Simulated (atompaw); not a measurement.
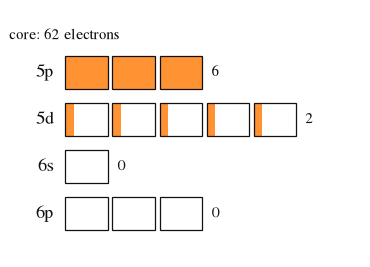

The valence shells of the reference configuration: a box for each of the 2l + 1 orbitals, shaded by the share of the shell that is filled, with the electron count at the right.

# Ta: pseudopotential generation

System: tantalum (Ta, Z = 73), core [Kr] 4d10 4f14 5s2, reference valence 5p6 5d2 6s0 6p0 (an ion of charge +3), valence charge 11.
Method: PAW (atompaw) potential, PBE, scalar-relativistic, made with atompaw 4.2.0.5.

### Input
```
Ta 73
GGA-PBE scalarrelativistic loggrid 2001 logderivrange -7 5 301
6 6 5 4 0 0
6 0 0
6 1 0
5 2 2
0 0 0
c
c
c
c
c
v
c
c
c
v
v
c
c
v
c
2
2.55 2.00 2.30 1.70
y
1.1
n
n
y
-1.75
n
custom polynom2 7 10 vanderbiltortho sinc
3 0 ultrasoft
2.55
2.55
2.10
2.55
2.55
2.25
```

The lines that ask for output files, and the closing END, are left off the end of the input.

Command:
```bash
atompaw < Ta.input > Ta.log
```

### Output
```
 Completed calculations for Ta (AE)

 Exchange-correlation type: GGA, Perdew-Burke-Ernzerhof

 Radial integration grid is logarithmic
 r0 =   9.3554737E-05 h =   6.8294958E-03   n =      2001 rmax =   8.0000000E+01

 Scalar relativistic calculation

 AEatom converged in  42 iterations
   nz     =  73.00
   delta  =       6.724782769284E-16

 All Electron Orbital energies:
  n  l      occupancy      energy
  1  0      2.0000000E+00 -4.9538448E+03
  2  0      2.0000000E+00 -8.5283387E+02
  3  0      2.0000000E+00 -1.9696596E+02
  4  0      2.0000000E+00 -4.1808010E+01
  5  0      2.0000000E+00 -7.4259374E+00
  6  0      0.0000000E+00 -1.9975005E+00
  2  1      6.0000000E+00 -7.4755577E+02
  3  1      6.0000000E+00 -1.6565838E+02
  4  1      6.0000000E+00 -3.1540428E+01
  5  1      6.0000000E+00 -4.9350412E+00
  6  1      0.0000000E+00 -1.4775079E+00
  3  2      1.0000000E+01 -1.2915359E+02
  4  2      1.0000000E+01 -1.8403484E+01
  5  2      2.0000000E+00 -2.1409082E+00
  4  3      1.4000000E+01 -3.8854776E+00

 Total energy
   Total                    :   -31205.66084242537545

 ---
 Completed calculations for Ta (SC)

 Exchange-correlation type: GGA, Perdew-Burke-Ernzerhof

 Radial integration grid is logarithmic
 r0 =   9.3554737E-05 h =   6.8294958E-03   n =      2001 rmax =   8.0000000E+01

 Scalar relativistic calculation

 SCatom converged in   4 iterations
   nz     =  73.00
   delta  =       2.804824954419E-16

 Valence Electron Orbital energies:
  n  l      occupancy      energy
   6  0      0.0000000E+00 -1.9975005E+00
   5  1      6.0000000E+00 -4.9350412E+00
   6  1      0.0000000E+00 -1.4775079E+00
   5  2      2.0000000E+00 -2.1409082E+00

 Total energy
   Total                    :   -31205.66084242568104
   Valence                  :     -687.31348554246665

 PAW parameters:
       lmax =            2
         rc =    2.5597903387434213
        irc =         1497
   rc_shape =    2.0018130989977503
    rc_vloc =    2.3105347150828042
    rc_core =    1.7108100402959190
   Vloc: Non norm-conserving form with l= 3;e=   0.0000E+00
   Projector type: improved polynomial pseudization + Vanderbilt ortho.
   Sinc^2 compensation charge shape zeroed at   2.0018E+00

 Number of basis functions     6
 No.   n  nodes  l      Energy         Cp coeff         Occ
  1    6    5    0   -0.1997500E+01  0.8361181E+01  0.0000000E+00
  2  999    6    0    0.1100000E+01  0.5240907E-01  0.0000000E+00
  3    5    3    1   -0.4935041E+01 -0.1658638E+01  0.6000000E+01
  4    6    4    1   -0.1477508E+01  0.6172744E+01  0.0000000E+00
  5    5    2    2   -0.2140908E+01 -0.3937788E+01  0.2000000E+01
  6  999    3    2   -0.1750000E+01 -0.1194972E+00  0.0000000E+00

 Eigenvalues of overlap operator (in the basis of projectors):
    1       -1.36541480E-02
    2        1.87418466E-02
    3        7.04133549E-01
    4        1.53179699E+01
    5        3.09265778E+01
    6        7.71086402E+01

The overlap operator has at least one negative eigenvalue!
It might be not positive definite...
Program is stopping.
This probably means that your projectors are too similar
or that your PAW basis is incomplete.
Advice: try to change your input parameters (f.i. : reference energies).
```

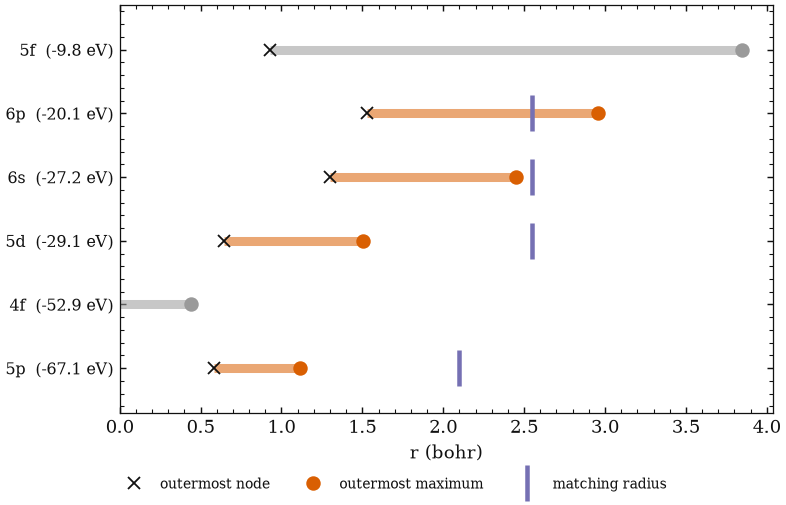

Outer shells of the all-electron reference atom: each bar runs from the outermost node (or the nucleus) to the outermost maximum of u(r); the tick is the radius chosen for the pseudo-wave. Shells without a tick have no pseudo-wave of their own. Levels, nodes and maxima are from ld1.x, scalar-relativistic.

- Radii against the shells: 5p: 2.10 bohr, outside the maximum; 5d: 2.55 bohr, outside the maximum; 6s: 2.55 bohr, outside the maximum; 6p: 2.55 bohr, between node and maximum.

### What the run reported

- outcome: ended with an error
- hardware: 1 CPU thread, shared host
- wall time: 23 s

### Diagnosis

The generator stopped with the message “atompaw: The overlap operator has at least one negative eigenvalue!”. In words: the overlap operator built from these waves and projectors is not positive definite.
